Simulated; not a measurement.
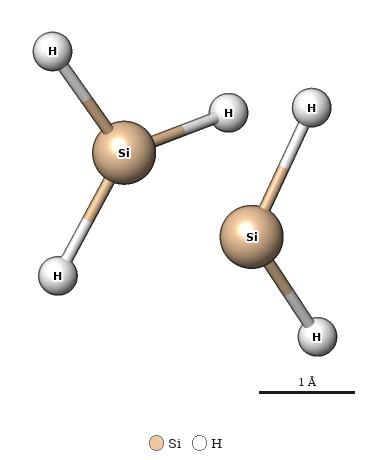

**Figure 1.** The starting structure (ball-and-stick view, seen at a tilt).

# Run report: Si2H5 (charge +1), geometry relaxation

Si2H5, charge +1, multiplicity 3, computed with UKS PBE0-D4/def2-TZVPP.

### The input
```yaml
crystal:
  periodic: [false, false, false]
  atoms:
    - { symbol: Si, position_ang: [1.38569579, -0.01722456, 0.42628052] }
    - { symbol: Si, position_ang: [-1.22815356, 0.11066218, -0.17233338] }
    - { symbol: H, position_ang: [1.72307761, 0.82309733, -0.78487933] }
    - { symbol: H, position_ang: [1.36032979, -1.52572405, 0.32330077] }
    - { symbol: H, position_ang: [-1.68325352, -0.69897576, 1.00203627] }
    - { symbol: H, position_ang: [-1.32100022, 1.60242611, -0.08212566] }
    - { symbol: H, position_ang: [-1.28390588, -0.51850124, -1.52647918] }
magnetization:
  spin_polarized: true
  initial_magnetization: 2
total_charge: 1
basis:
  gaussian: { orbitals: def2-TZVPP }
hamiltonian:
  xc: pbe0
  dispersion: d4
relax:
  f_tol: 0.002
  max_steps: 150
```

Launched with:
```bash
dft run input.yaml --threads 4 --pin off --max-ram 10240MiB --backend cpu --events-out ev --progress --plain --runs-dir out
```

### Log
```
The last accepted step is kept in [file] (removed where the run ends without a failure and the disk answers)
Engine: dft, x86_64-unknown-linux-gnu
Functional definition: PBE0
  parameter a = 0.25
  parameter kappa = 0.804
  parameter beta = 0.06672455060314922
  exchange = (1 - a)*pbe_x(kappa = kappa, mu = beta*pi^2/3) + a*exact_x
  correlation = pbe_c(beta = beta)
877 factors; their error is unknown
mean field evaluation 1: about -15818.2193 eV, gradient 1.1e1 eV
mean field evaluation 2: about -15818.8026 eV, gradient 6.8e0 eV
mean field evaluation 4: about -15819.0683 eV, gradient 2.9e-1 eV
mean field evaluation 8: about -15819.0988 eV, gradient 7.8e-3 eV
mean field -15819.09876680 eV, -581.3411571097 hartree, gradient 4.5e-5 eV, S^2 2.004354; 0 other end points of the search recorded, 0 dependent functions left out
the calculation of the forces begins
reference -15819.09880248 eV, -581.3411584209 hartree; 17, 15 occupied and 137, 139 virtual orbitals, 877 factors
relax step   1: F+E_penalty+E_count = -15819.18122611 eV  Δ(F+E_penalty+E_count) = +0.000e0 eV  max|allowed force component| = 3.638e-1 eV/Å  Δτ_max = 0.0000 Å  (26 SCF iters, accepted)
these checks for a lower state are left out or cut short: starts, cluster_reference, orbital_swaps, neighbouring_geometries, increment
877 factors; their error is unknown
mean field evaluation 16: about -15819.0835 eV, gradient 1.5e0 eV
mean field -15819.11788031 eV, -581.3418595180 hartree, gradient 1.3e-5 eV, S^2 2.004261; 0 other end points of the search recorded, 0 dependent functions left out
the calculation of the forces begins
reference -15819.11791594 eV, -581.3418608277 hartree; 17, 15 occupied and 137, 139 virtual orbitals, 877 factors
relax step   2: F+E_penalty+E_count = -15819.19967715 eV  Δ(F+E_penalty+E_count) = -1.845e-2 eV  max|allowed force component| = 9.463e-2 eV/Å  Δτ_max = 0.0236 Å  (30 SCF iters, accepted)
these checks for a lower state are left out or cut short: starts, cluster_reference, orbital_swaps, neighbouring_geometries, increment
877 factors; their error is unknown
mean field -15819.11933305 eV, -581.3419129053 hartree, gradient 1.2e-5 eV, S^2 2.004278; 0 other end points of the search recorded, 0 dependent functions left out
the calculation of the forces begins
reference -15819.11936866 eV, -581.3419142140 hartree; 17, 15 occupied and 137, 139 virtual orbitals, 877 factors
relax step   3: F+E_penalty+E_count = -15819.20119668 eV  Δ(F+E_penalty+E_count) = -1.520e-3 eV  max|allowed force component| = 9.848e-3 eV/Å  Δτ_max = 0.0114 Å  (31 SCF iters, accepted)
these checks for a lower state are left out or cut short: starts, cluster_reference, orbital_swaps, neighbouring_geometries, increment
877 factors; their error is unknown
mean field evaluation 32: about -15819.1193 eV, gradient 7.0e-5 eV
mean field -15819.11933680 eV, -581.3419130434 hartree, gradient 2.0e-5 eV, S^2 2.004267; 0 other end points of the search recorded, 0 dependent functions left out
the calculation of the forces begins
reference -15819.11937243 eV, -581.3419143524 hartree; 17, 15 occupied and 137, 139 virtual orbitals, 877 factors
relax step   4: F+E_penalty+E_count = -15819.20123918 eV  Δ(F+E_penalty+E_count) = -4.250e-5 eV  max|allowed force component| = 4.566e-3 eV/Å  Δτ_max = 0.0032 Å  (25 SCF iters, accepted)
these checks for a lower state are left out or cut short: starts, cluster_reference, orbital_swaps, neighbouring_geometries, increment
877 factors; their error is unknown
mean field -15819.11933585 eV, -581.3419130082 hartree, gradient 1.2e-5 eV, S^2 2.004258; 0 other end points of the search recorded, 0 dependent functions left out
the calculation of the forces begins
reference -15819.11937146 eV, -581.3419143169 hartree; 17, 15 occupied and 137, 139 virtual orbitals, 877 factors
relax step   5: F+E_penalty+E_count = -15819.20127685 eV  Δ(F+E_penalty+E_count) = -3.767e-5 eV  max|allowed force component| = 3.713e-3 eV/Å  Δτ_max = 0.0091 Å  (30 SCF iters, accepted)
these checks for a lower state are left out or cut short: starts, cluster_reference, orbital_swaps, neighbouring_geometries, increment
877 factors; their error is unknown
mean field -15819.11933215 eV, -581.3419128725 hartree, gradient 7.4e-6 eV, S^2 2.004259; 0 other end points of the search recorded, 0 dependent functions left out
the calculation of the forces begins
reference -15819.11936776 eV, -581.3419141808 hartree; 17, 15 occupied and 137, 139 virtual orbitals, 877 factors
relax step   6: F+E_penalty+E_count = -15819.20126972 eV  Δ(F+E_penalty+E_count) = +7.134e-6 eV  max|allowed force component| = 7.009e-3 eV/Å  Δτ_max = 0.0052 Å  (26 SCF iters, rejected (line search))
these checks for a lower state are left out or cut short: starts, cluster_reference, orbital_swaps, neighbouring_geometries, increment
877 factors; their error is unknown
mean field -15819.11933358 eV, -581.3419129247 hartree, gradient 5.9e-5 eV, S^2 2.004258; 0 other end points of the search recorded, 0 dependent functions left out
the calculation of the forces begins
reference -15819.11936918 eV, -581.3419142333 hartree; 17, 15 occupied and 137, 139 virtual orbitals, 877 factors
relax step   7: F+E_penalty+E_count = -15819.20128202 eV  Δ(F+E_penalty+E_count) = -5.167e-6 eV  max|allowed force component| = 1.969e-4 eV/Å  Δτ_max = 0.0025 Å  (22 SCF iters, accepted)
877 factors; their error is unknown
mean field evaluation 64: about -15819.1193 eV, gradient 2.6e-3 eV
```

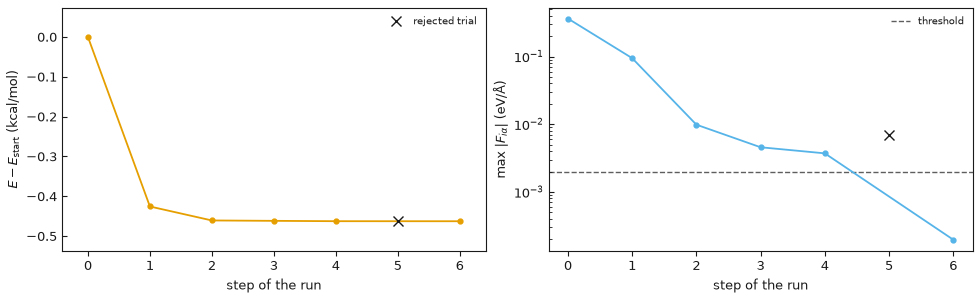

**Figure 2.** Progress of the relaxation, step by step (the first geometry is step 0 here and step 1 in the log).

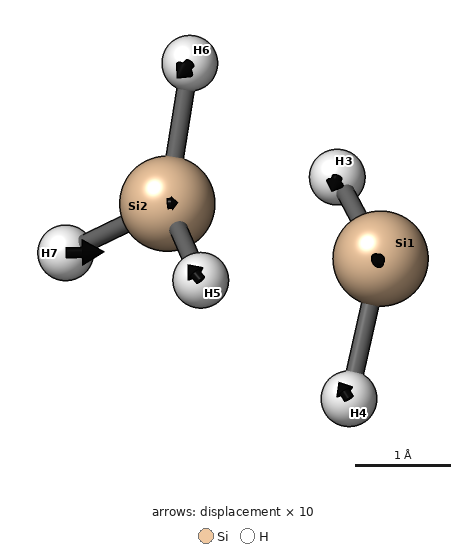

**Figure 3.** The starting structure with the displacements as black arrows, magnified 10 times (ball-and-stick view, seen at a tilt). The two geometries are laid on each other by the best rigid fit. The atom that moves furthest after the best rigid fit is H7 (0.042 Å). Largest moves by element: H 0.042 Å, Si 0.014 Å. Distances before and after: Si1–H3 1.512 → 1.490 Å, Si2–H5 1.497 → 1.477 Å, Si2–H7 1.494 → 1.475 Å. Over 6 geometry steps the energy falls by 0.46 kcal/mol. Largest force component: 0.36 eV/Å at the start, 0.0002 eV/Å at the end. The line search rejected the trial step at point 5 (counted from 0) and went back. (Atoms are counted from 1 in the order of the input.)

```
mean field -15819.11933358 eV, -581.3419129247 hartree, gradient 5.9e-5 eV, S^2 2.004258; 1 other end points of the search recorded, 0 dependent functions left out
the calculation of the forces begins
reference -15819.11936918 eV, -581.3419142333 hartree; 17, 15 occupied and 137, 139 virtual orbitals, 877 factors
Total energy: -15819.20131763 eV, -581.3449257830 hartree
Atom 0 at     1.388021    -0.023096     0.413223 Å, force     0.000040    -0.000058    -0.000197 eV/Å
Atom 1 at    -1.220992     0.113541    -0.163375 Å, force     0.000048    -0.000091    -0.000192 eV/Å
Atom 2 at     1.714968     0.805985    -0.781213 Å, force     0.000018    -0.000043     0.000162 eV/Å
Atom 3 at     1.352860    -1.509444     0.310988 Å, force    -0.000047     0.000118     0.000028 eV/Å
Atom 4 at    -1.691767    -0.684092     0.986751 Å, force     0.000002    -0.000000     0.000057 eV/Å
Atom 5 at    -1.336519     1.583449    -0.081676 Å, force    -0.000046     0.000037     0.000020 eV/Å
Atom 6 at    -1.253780    -0.510583    -1.498897 Å, force    -0.000015     0.000038     0.000121 eV/Å
Dipole moment:     0.054622    -0.007048     0.003194 e Å
```

### Trajectory as extended XYZ (Å, eV, eV/Å), 7 frames, from step=1 to step=7
```
7
Properties=species:S:1:pos:R:3:forces:R:3 step=1 energy=-15819.18123
Si    1.3857   -0.0172    0.4263    0.0253  -0.1589  -0.3273
Si   -1.2282    0.1107   -0.1723   -0.0512   0.0155   0.0120
H     1.7231    0.8231   -0.7849   -0.0706  -0.2005   0.2823
H     1.3603   -1.5257    0.3233    0.0136   0.3537   0.0214
H    -1.6833   -0.6990    1.0020    0.0816   0.2017  -0.2899
H    -1.3210    1.6024   -0.0821   -0.0073  -0.3638  -0.0247
H    -1.2839   -0.5185   -1.5265    0.0085   0.1524   0.3263
7
Properties=species:S:1:pos:R:3:forces:R:3 step=2 energy=-15819.19968
Si    1.3840   -0.0216    0.4161    0.0480  -0.0441  -0.0786
Si   -1.2187    0.1121   -0.1659   -0.0869   0.0070  -0.0149
H     1.7256    0.8092   -0.7802   -0.0333  -0.0480   0.0759
H     1.3657   -1.5140    0.3159   -0.0121   0.0946   0.0084
H    -1.6936   -0.6863    0.9887    0.0431   0.0461  -0.0658
H    -1.3359    1.5870   -0.0823    0.0216  -0.0889  -0.0023
H    -1.2743   -0.5106   -1.5064    0.0197   0.0332   0.0773
7
Properties=species:S:1:pos:R:3:forces:R:3 step=3 energy=-15819.20120
Si    1.3831   -0.0219    0.4147    0.0098  -0.0002   0.0022
Si   -1.2209    0.1118   -0.1671   -0.0032   0.0045   0.0086
H     1.7155    0.8072   -0.7780    0.0003   0.0019  -0.0029
H     1.3559   -1.5083    0.3145   -0.0012  -0.0035  -0.0005
H    -1.6855   -0.6848    0.9862   -0.0042  -0.0020  -0.0003
H    -1.3291    1.5821   -0.0818   -0.0039   0.0021  -0.0022
H    -1.2662   -0.5102   -1.5027    0.0024  -0.0028  -0.0050
7
Properties=species:S:1:pos:R:3:forces:R:3 step=4 energy=-15819.20124
Si    1.3855   -0.0225    0.4141    0.0046   0.0007   0.0024
Si   -1.2219    0.1124   -0.1661   -0.0012   0.0016   0.0030
H     1.7175    0.8068   -0.7785   -0.0014   0.0008  -0.0023
H     1.3574   -1.5090    0.3140   -0.0024  -0.0019  -0.0012
H    -1.6885   -0.6846    0.9862   -0.0014  -0.0010   0.0005
H    -1.3322    1.5826   -0.0820   -0.0014   0.0013  -0.0006
H    -1.2650   -0.5101   -1.5019    0.0032  -0.0014  -0.0019
7
Properties=species:S:1:pos:R:3:forces:R:3 step=5 energy=-15819.20128
Si    1.3883   -0.0230    0.4137   -0.0020  -0.0007  -0.0022
Si   -1.2205    0.1132   -0.1639   -0.0037   0.0008   0.0005
H     1.7149    0.8063   -0.7808    0.0008  -0.0014   0.0011
H     1.3532   -1.5094    0.3117    0.0011   0.0015  -0.0003
H    -1.6911   -0.6841    0.9864    0.0005  -0.0012   0.0014
H    -1.3357    1.5831   -0.0818    0.0008   0.0017   0.0001
H    -1.2562   -0.5104   -1.4995    0.0026  -0.0007  -0.0006
7
Properties=species:S:1:pos:R:3:forces:R:3 step=6 energy=-15819.20127 accepted=F
Si    1.3868   -0.0233    0.4124    0.0070   0.0005   0.0032
Si   -1.2216    0.1139   -0.1628    0.0032  -0.0020  -0.0031
H     1.7151    0.8058   -0.7816   -0.0022   0.0005  -0.0002
H     1.3529   -1.5097    0.3105   -0.0024   0.0000  -0.0001
H    -1.6923   -0.6841    0.9872   -0.0008   0.0015  -0.0012
H    -1.3370    1.5839   -0.0815   -0.0013  -0.0017   0.0002
H    -1.2512   -0.5107   -1.4983   -0.0036   0.0011   0.0013
7
Properties=species:S:1:pos:R:3:forces:R:3 step=7 energy=-15819.20128
Si    1.3880   -0.0231    0.4132    0.0000  -0.0001  -0.0002
Si   -1.2210    0.1135   -0.1634    0.0000  -0.0001  -0.0002
H     1.7150    0.8060   -0.7812    0.0000   0.0000   0.0002
H     1.3529   -1.5094    0.3110    0.0000   0.0001   0.0000
H    -1.6918   -0.6841    0.9868    0.0000   0.0000   0.0001
H    -1.3365    1.5834   -0.0817    0.0000   0.0000   0.0000
H    -1.2538   -0.5106   -1.4989    0.0000   0.0000   0.0001
```

### Summary

- outcome: converged
- total energy: −15819.2013 eV
- mean-field energy: −15819.1194 eV
- ⟨S²⟩: 2.004
- SCF solution under orbital rotations: stable
- largest force (length of the vector) at the end: under 0.001 eV/Å
- hardware: 4 threads of AMD EPYC 7571, 32 GiB of memory available, shared host
- wall time: 28 s (CPU time 1.7 min)
- peak memory: 0.36 GiB
